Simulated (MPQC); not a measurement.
# UB3PW91/STO-3G run of C2H5N (N-methylmethanimine)

What is the vertical singlet–triplet gap of C2H5N (N-methylmethanimine) at UB3PW91/STO-3G? 

The results are computed with MPQC 2.3.1.

5 further runs of the same task are left out: 3 that didn't finish, 2 set aside as unsound or not needed.

### 1 The system as given

C2H5N: 8 atoms, total charge 0, spin state singlet. SMILES: `C=NC`. The coordinates come from a PBE0-D4/def2-TZVP relaxation.

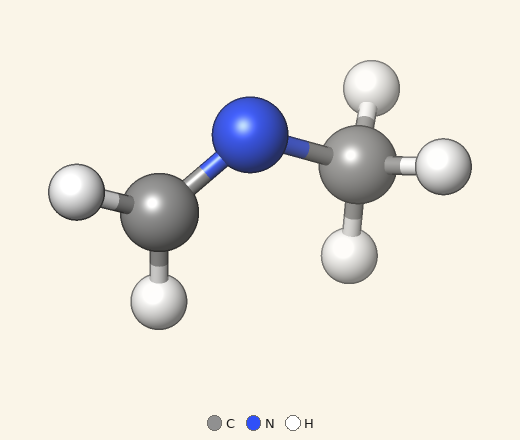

The structure, seen from a chosen angle (carbon grey, nitrogen blue, hydrogen white).

### 2 A single-point energy at UB3PW91/STO-3G

Contents of job.in:

```
% C2H5N
molecule<Molecule>: (
   symmetry = auto
   unit = angstrom
   { atoms geometry } = {
      C  [ -0.710300 0.748600 -0.789300 ]
      N  [ 0.446000 0.313400 -0.558400 ]
      C  [ 0.623700 -0.564000 0.568100 ]
      H  [ -1.585200 0.492200 -0.173900 ]
      H  [ -0.872600 1.413800 -1.636900 ]
      H  [ -0.302900 -0.759200 1.127700 ]
      H  [ 1.036200 -1.514100 0.218000 ]
      H  [ 1.365100 -0.130600 1.244700 ]
   }
)
basis<GaussianBasisSet>: (
   name = "STO-3G"
   molecule = $:molecule
   basisdir = "."
   puream = yes
)
mpqc: (
   checkpoint = no
   savestate = no
   restart = no
   do_energy = yes
   do_gradient = no
   optimize = no
   mole<UKS>: (
      molecule = $:molecule
      basis = $:basis
      total_charge = 0
      multiplicity = 1
      memory = 1000000000
      print_evals = yes
      print_npa = yes
      maxiter = 60
      functional<StdDenFunctional>: ( name = "B3PW91" )
      integrator<RadialAngularIntegrator>: ( grid = xfine )
      guess_wavefunction<UHF>: (
         molecule = $:molecule
         total_charge = 0
         multiplicity = 1
         memory = 1000000000
         value_accuracy = 1e-3
         basis<GaussianBasisSet>: (
            name = "STO-3G"
            molecule = $:molecule
         )
      )
   )
)
```

The basis set STO-3G is read from a file made from the Basis Set Exchange's data (not shown).

Started as:

```
mpqc -o job.out job.in
```

Standard output:

```text
MPQC: Massively Parallel Quantum Chemistry
                                   Version 2.3.1

  Using IntegralV3 by default for molecular integrals evaluation

  Molecule: setting point group to c1

      USCF::init: total charge = 0

      alpha = [ 12 ]
      beta  = [ 12 ]

  USCF::init: total charge = 0

  alpha = [ 12 ]
  beta  = [ 12 ]

  Molecular formula C2H5N

  MPQC options:
    matrixkit     = <ReplSCMatrixKit>
    restart       = no
    checkpoint    = no
    savestate     = no
    do_energy     = yes
    do_gradient   = no
    optimize      = no
    write_pdb     = no
    print_mole    = yes
    print_timings = yes

  SCF::compute: energy accuracy = 1.0000000e-06

  nuclear repulsion energy =   72.5132595537

  Using guess wavefunction as starting vector

      SCF::compute: energy accuracy = 1.0000000e-03

      nuclear repulsion energy =   72.5132595537

      Starting from core Hamiltonian guess

      Using symmetric orthogonalization.
      n(basis):            20
      Maximum orthogonalization residual = 2.36456
      Minimum orthogonalization residual = 0.198948
      Beginning iterations.  Basis is STO-3G.
      iter     1 energy = -130.9769980339 delta = 3.65671e-01
      iter     2 energy = -131.3630171887 delta = 8.10466e-02
      iter     3 energy = -131.3999219138 delta = 2.98743e-02
      iter     4 energy = -131.4042769187 delta = 1.30031e-02
      iter     5 energy = -131.4046091409 delta = 3.45710e-03
      iter     6 energy = -131.4046497770 delta = 1.13410e-03

      <S^2>exact = 0.000000
      <S^2>      = -0.000000

      total scf energy = -131.4046497770

  Using symmetric orthogonalization.
  n(basis):            20
  Maximum orthogonalization residual = 2.36456
  Minimum orthogonalization residual = 0.198948
  Beginning iterations.  Basis is STO-3G.
  Integrated electron density error = -0.000031061266
  iter     1 energy = -123.5533471247 delta = 8.09064e-01
  Integrated electron density error = -0.000389601809
  iter     2 energy = -131.8874056120 delta = 6.58785e-01
  Integrated electron density error = -0.000428508868
  iter     3 energy = -132.1590267352 delta = 8.76781e-02
  Integrated electron density error = -0.000466850214
  iter     4 energy = -132.1998654551 delta = 3.46331e-02
  Integrated electron density error = -0.000464747705
  iter     5 energy = -132.2112728111 delta = 1.39421e-02
  Integrated electron density error = 0.000021947178
  iter     6 energy = -132.2135148818 delta = 6.40113e-03
  Integrated electron density error = 0.000021560006
  iter     7 energy = -132.2139858632 delta = 3.21941e-03
  Integrated electron density error = 0.000021356173
  iter     8 energy = -132.2140994812 delta = 1.56449e-03
  Integrated electron density error = -0.000004008331
  iter     9 energy = -132.2141211748 delta = 8.68688e-04
  Integrated electron density error = -0.000004000678
  iter    10 energy = -132.2141293154 delta = 4.32757e-04
  Integrated electron density error = -0.000003994444
  iter    11 energy = -132.2142311707 delta = 2.13694e-04
  Integrated electron density error = -0.000003992821
  iter    12 energy = -132.2142332050 delta = 1.03538e-04
  Integrated electron density error = 0.000000848463
  iter    13 energy = -132.2142403026 delta = 4.91441e-05
  Integrated electron density error = 0.000000848428
  iter    14 energy = -132.2142402736 delta = 2.59535e-05
  Integrated electron density error = 0.000000848497
  iter    15 energy = -132.2142403599 delta = 1.52137e-05
  Integrated electron density error = 0.000000848529
  iter    16 energy = -132.2142402621 delta = 1.03772e-05
  Integrated electron density error = -0.000000197021
  iter    17 energy = -132.2142394420 delta = 3.54637e-06
  Integrated electron density error = -0.000000197030
  iter    18 energy = -132.2142394382 delta = 1.53562e-06

  <S^2>exact = 0.000000
  <S^2>      = -0.000000

  total scf energy = -132.2142394382
Value of the MolecularEnergy: -132.2142394382

  Unrestricted Kohn-Sham (UKS) Parameters:
    Function Parameters:
      value_accuracy    = 6.781947e-07 (1.000000e-06) (computed)
      gradient_accuracy = 0.000000e+00 (1.000000e-06)
      hessian_accuracy  = 0.000000e+00 (1.000000e-04)

    Molecule:
      Molecular formula: C2H5N
      molecule<Molecule>: (
        symmetry = c1
        unit = "angstrom"
        {  n atoms                        geometry                     }={
           1     C [   -0.8228397582     0.6068329104    -0.5642181894]
           2     N [    0.3334602418     0.1716329104    -0.3333181894]
           3     C [    0.5111602418    -0.7057670896     0.7931818106]
           4     H [   -1.6977397582     0.3504329104     0.0511818106]
           5     H [   -0.9851397582     1.2720329104    -1.4118181894]
           6     H [   -0.4154397582    -0.9009670896     1.3527818106]
           7     H [    0.9236602418    -1.6558670896     0.4430818106]
           8     H [    1.2525602418    -0.2723670896     1.4697818106]
        }
      )
      Atomic Masses:
         12.00000   14.00307   12.00000    1.00783    1.00783
          1.00783    1.00783    1.00783

    Electronic basis:
      GaussianBasisSet:
        nbasis = 20
        nshell = 14
        nprim  = 42
        name = "STO-3G"
    Natural Population Analysis:
       n   atom    charge     ne(S)     ne(P)
        1    C   -0.004739  3.092754  2.911985
        2    N   -0.174702  3.546341  3.628362
        3    C   -0.120592  3.088901  3.031691
        4    H    0.034223  0.965777
        5    H    0.053850  0.946150
        6    H    0.053815  0.946185
        7    H    0.079146  0.920854
        8    H    0.079000  0.921000

    SCF Parameters:
      maxiter = 60
      density_reset_frequency = 10
      level_shift = 0.250000

    UnrestrictedSCF Parameters:
      charge = 0
      nalpha = 12
      nbeta = 12
      alpha = [ 12 ]
      beta  = [ 12 ]

    Functional:
      Standard Density Functional: B3PW91
      Sum of Functionals:
        +0.2000000000000000 Hartree-Fock Exchange
        +0.8000000000000000
          Object of type SlaterXFunctional
        +0.7200000000000000
          Object of type Becke88XFunctional
        +0.8100000000000001
          Object of type PW91CFunctional
        +0.1900000000000000
          Object of type PW92LCFunctional
    Integrator:
      RadialAngularIntegrator:
        Pruned xfine grid employed
                          CPU Wall
mpqc:                    5.17 5.39
  NAO:                   0.00 0.00
  calc:                  5.16 5.38
    vector:              5.16 5.38
      density:           0.00 0.00
      evals:             0.00 0.00
      extrap:            0.00 0.00
      fock:              5.09 5.32
        integrate:       5.01 5.24
      vector:            0.03 0.03
        density:         0.00 0.00
        evals:           0.00 0.00
        extrap:          0.00 0.00
        fock:            0.02 0.02
  input:                 0.01 0.01
```

It took 5.7 s on 1 thread of Intel Xeon Platinum 8488C (Sapphire Rapids), shared host.

### 3 The triplet at the same level

Contents of mol.in:

```
% C2H5N
molecule<Molecule>: (
   symmetry = auto
   unit = angstrom
   { atoms geometry } = {
      C  [ -0.710300     0.748600    -0.789300 ]
      N  [ 0.446000     0.313400    -0.558400 ]
      C  [ 0.623700    -0.564000     0.568100 ]
      H  [ -1.585200     0.492200    -0.173900 ]
      H  [ -0.872600     1.413800    -1.636900 ]
      H  [ -0.302900    -0.759200     1.127700 ]
      H  [ 1.036200    -1.514100     0.218000 ]
      H  [ 1.365100    -0.130600     1.244700 ]
   }
)
basis<GaussianBasisSet>: (
   name = "STO-3G"
   molecule = $:molecule
   basisdir = "."
   puream = yes
)
mpqc: (
   checkpoint = no
   savestate = no
   restart = no
   do_energy = yes
   do_gradient = no
   optimize = no
   mole<UKS>: (
      molecule = $:molecule
      basis = $:basis
      total_charge = 0
      multiplicity = 3
      memory = 1000000000
      print_evals = yes
      print_npa = yes
      maxiter = 60
      functional<StdDenFunctional>: ( name = "B3PW91" )
      integrator<RadialAngularIntegrator>: ( grid = xfine )
      guess_wavefunction<UHF>: (
         molecule = $:molecule
         total_charge = 0
         multiplicity = 3
         memory = 1000000000
         value_accuracy = 1e-3
         basis<GaussianBasisSet>: (
            name = "STO-3G"
            molecule = $:molecule
         )
      )
   )
)
```

The basis set STO-3G is read from a file made from the Basis Set Exchange's data (not shown).

Started as:

```
mpqc mol.in > mol.out
```

Standard output:

```text
MPQC: Massively Parallel Quantum Chemistry
                                   Version 2.3.1

  Using IntegralV3 by default for molecular integrals evaluation

  Molecule: setting point group to c1

      USCF::init: total charge = 0

      alpha = [ 13 ]
      beta  = [ 11 ]

  USCF::init: total charge = 0

  alpha = [ 13 ]
  beta  = [ 11 ]

  Molecular formula C2H5N

  MPQC options:
    matrixkit     = <ReplSCMatrixKit>
    restart       = no
    checkpoint    = no
    savestate     = no
    do_energy     = yes
    do_gradient   = no
    optimize      = no
    write_pdb     = no
    print_mole    = yes
    print_timings = yes

  SCF::compute: energy accuracy = 1.0000000e-06

  nuclear repulsion energy =   72.5132595537

  Using guess wavefunction as starting vector

      SCF::compute: energy accuracy = 1.0000000e-03

      nuclear repulsion energy =   72.5132595537

      Starting from core Hamiltonian guess

      Using symmetric orthogonalization.
      n(basis):            20
      Maximum orthogonalization residual = 2.36456
      Minimum orthogonalization residual = 0.198948
      Beginning iterations.  Basis is STO-3G.
      iter     1 energy = -130.7519030629 delta = 3.60802e-01
      iter     2 energy = -131.2166149772 delta = 7.44079e-02
      iter     3 energy = -131.2594325209 delta = 2.43381e-02
      iter     4 energy = -131.2672636160 delta = 1.07979e-02
      iter     5 energy = -131.2686824030 delta = 3.00413e-03
      iter     6 energy = -131.2693612132 delta = 2.19703e-03
      iter     7 energy = -131.2695640384 delta = 1.38476e-03

      <S^2>exact = 2.000000
      <S^2>      = 2.007027

      total scf energy = -131.2695640384

  Using symmetric orthogonalization.
  n(basis):            20
  Maximum orthogonalization residual = 2.36456
  Minimum orthogonalization residual = 0.198948
  Beginning iterations.  Basis is STO-3G.
  Integrated electron density error = 0.000262000671
  iter     1 energy = -123.7535048109 delta = 8.14585e-01
  Integrated electron density error = -0.000409037364
  iter     2 energy = -131.7415353180 delta = 6.45561e-01
  Integrated electron density error = -0.000517009391
  iter     3 energy = -131.9987079465 delta = 6.88904e-02
  Integrated electron density error = -0.000522933026
  iter     4 energy = -132.0313037888 delta = 2.19225e-02
  Integrated electron density error = 0.000002970102
  iter     5 energy = -132.0377199951 delta = 8.54569e-03
  Integrated electron density error = 0.000003219343
  iter     6 energy = -132.0394870334 delta = 4.27479e-03
  Integrated electron density error = 0.000003510496
  iter     7 energy = -132.0403747226 delta = 2.95424e-03
  Integrated electron density error = 0.000003976420
  iter     8 energy = -132.0410773914 delta = 2.68312e-03
  Integrated electron density error = 0.000004561621
  iter     9 energy = -132.0416772680 delta = 2.63220e-03
  Integrated electron density error = 0.000005168363
  iter    10 energy = -132.0421575806 delta = 2.34570e-03
  Integrated electron density error = 0.000006223616
  iter    11 energy = -132.0429100114 delta = 3.79685e-03
  Integrated electron density error = 0.000006970988
  iter    12 energy = -132.0431791594 delta = 2.42071e-03
  Integrated electron density error = 0.000007836234
  iter    13 energy = -132.0435631496 delta = 2.62684e-03
  Integrated electron density error = 0.000008792913
  iter    14 energy = -132.0439303776 delta = 2.81273e-03
  Integrated electron density error = 0.000009543677
  iter    15 energy = -132.0443677591 delta = 2.12012e-03
  Integrated electron density error = 0.000010245652
  iter    16 energy = -132.0444835485 delta = 1.98393e-03
  Integrated electron density error = 0.000010803909
  iter    17 energy = -132.0446883506 delta = 1.46118e-03
  Integrated electron density error = 0.000011179381
  iter    18 energy = -132.0447753714 delta = 1.02287e-03
  Integrated electron density error = 0.000011693676
  iter    19 energy = -132.0448118286 delta = 1.38317e-03
  Integrated electron density error = -0.000002938092
  iter    20 energy = -132.0448173895 delta = 2.58778e-04
  Integrated electron density error = -0.000002956459
  iter    21 energy = -132.0444717818 delta = 5.22943e-04
  Integrated electron density error = -0.000002954669
  iter    22 energy = -132.0444742956 delta = 1.17306e-04
  Integrated electron density error = -0.000002960978
  iter    23 energy = -132.0444807024 delta = 2.08121e-04
  Integrated electron density error = -0.000002963922
  iter    24 energy = -132.0444780365 delta = 1.27553e-04
  Integrated electron density error = -0.000002969259
  iter    25 energy = -132.0444800880 delta = 1.74781e-04
  Integrated electron density error = 0.000000771515
  iter    26 energy = -132.0444871724 delta = 5.89684e-05
  Integrated electron density error = -0.000002973736
  iter    27 energy = -132.0444838852 delta = 1.14258e-04
  Integrated electron density error = -0.000002980368
  iter    28 energy = -132.0444851991 delta = 2.21623e-04
  Integrated electron density error = -0.000002984038
  iter    29 energy = -132.0444898218 delta = 1.37846e-04
  Integrated electron density error = 0.000000773040
  iter    30 energy = -132.0444945503 delta = 6.54587e-05
  Integrated electron density error = -0.000002990013
  iter    31 energy = -132.0444853836 delta = 1.47235e-04
  Integrated electron density error = -0.000002993007
  iter    32 energy = -132.0444923277 delta = 1.01199e-04
  Integrated electron density error = 0.000000773959
  iter    33 energy = -132.0444955930 delta = 6.24190e-05
  Integrated electron density error = 0.000000774129
  iter    34 energy = -132.0444976348 delta = 5.17828e-05
  Integrated electron density error = 0.000000774283
  iter    35 energy = -132.0444978517 delta = 4.27622e-05
  Integrated electron density error = 0.000000774391
  iter    36 energy = -132.0444978585 delta = 3.50687e-05
  Integrated electron density error = 0.000000774524
  iter    37 energy = -132.0444983026 delta = 2.18782e-05
  Integrated electron density error = 0.000000774625
  iter    38 energy = -132.0444989221 delta = 1.28094e-05
  Integrated electron density error = -0.000000202528
  iter    39 energy = -132.0444983437 delta = 6.09965e-06
  Integrated electron density error = -0.000000202531
  iter    40 energy = -132.0444983152 delta = 2.64847e-06

  <S^2>exact = 2.000000
  <S^2>      = 2.001988

  total scf energy = -132.0444983152
Value of the MolecularEnergy: -132.0444983152

  Unrestricted Kohn-Sham (UKS) Parameters:
    Function Parameters:
      value_accuracy    = 8.742180e-07 (1.000000e-06) (computed)
      gradient_accuracy = 0.000000e+00 (1.000000e-06)
      hessian_accuracy  = 0.000000e+00 (1.000000e-04)

    Molecule:
      Molecular formula: C2H5N
      molecule<Molecule>: (
        symmetry = c1
        unit = "angstrom"
        {  n atoms                        geometry                     }={
           1     C [   -0.8228397582     0.6068329104    -0.5642181894]
           2     N [    0.3334602418     0.1716329104    -0.3333181894]
           3     C [    0.5111602418    -0.7057670896     0.7931818106]
           4     H [   -1.6977397582     0.3504329104     0.0511818106]
           5     H [   -0.9851397582     1.2720329104    -1.4118181894]
           6     H [   -0.4154397582    -0.9009670896     1.3527818106]
           7     H [    0.9236602418    -1.6558670896     0.4430818106]
           8     H [    1.2525602418    -0.2723670896     1.4697818106]
        }
      )
      Atomic Masses:
         12.00000   14.00307   12.00000    1.00783    1.00783
          1.00783    1.00783    1.00783

    Electronic basis:
      GaussianBasisSet:
        nbasis = 20
        nshell = 14
        nprim  = 42
        name = "STO-3G"
    Natural Population Analysis:
       n   atom    charge     ne(S)     ne(P)
        1    C   -0.230072  3.042342  3.187730
        2    N   -0.015354  3.381656  3.633698
        3    C   -0.113166  3.091165  3.022000
        4    H    0.072917  0.927083
        5    H    0.051317  0.948683
        6    H    0.098571  0.901429
        7    H    0.067797  0.932203
        8    H    0.067990  0.932010

    SCF Parameters:
      maxiter = 60
      density_reset_frequency = 10
      level_shift = 0.250000

    UnrestrictedSCF Parameters:
      charge = 0
      nalpha = 13
      nbeta = 11
      alpha = [ 13 ]
      beta  = [ 11 ]

    Functional:
      Standard Density Functional: B3PW91
      Sum of Functionals:
        +0.2000000000000000 Hartree-Fock Exchange
        +0.8000000000000000
          Object of type SlaterXFunctional
        +0.7200000000000000
          Object of type Becke88XFunctional
        +0.8100000000000001
          Object of type PW91CFunctional
        +0.1900000000000000
          Object of type PW92LCFunctional
    Integrator:
      RadialAngularIntegrator:
        Pruned xfine grid employed
                          CPU Wall
mpqc:                    9.55 9.82
  NAO:                   0.00 0.00
  calc:                  9.54 9.81
    vector:              9.54 9.81
      density:           0.00 0.00
      evals:             0.01 0.01
      extrap:            0.01 0.01
      fock:              9.46 9.72
        integrate:       9.34 9.60
      vector:            0.03 0.04
        density:         0.00 0.00
        evals:           0.00 0.00
        extrap:          0.00 0.00
        fock:            0.03 0.03
  input:                 0.01 0.01
```

Run time: 10 s. Hardware: 1 thread of Intel Xeon Platinum 8488C (Sapphire Rapids), shared host.

### 4 What came out

Level: UB3PW91/STO-3G.

| quantity | value |
| --- | --- |
| singlet: total energy | -132.21424 Eh |
| triplet: total energy | -132.04450 Eh |
| triplet: ⟨S²⟩ | 2.002 |
| vertical energy of the triplet above the singlet | 4.619 eV |

In words: At this shape the triplet lies 4.62 eV (446 kJ/mol) above the singlet. In a minimal basis such a difference can be off by several eV, whatever the method.
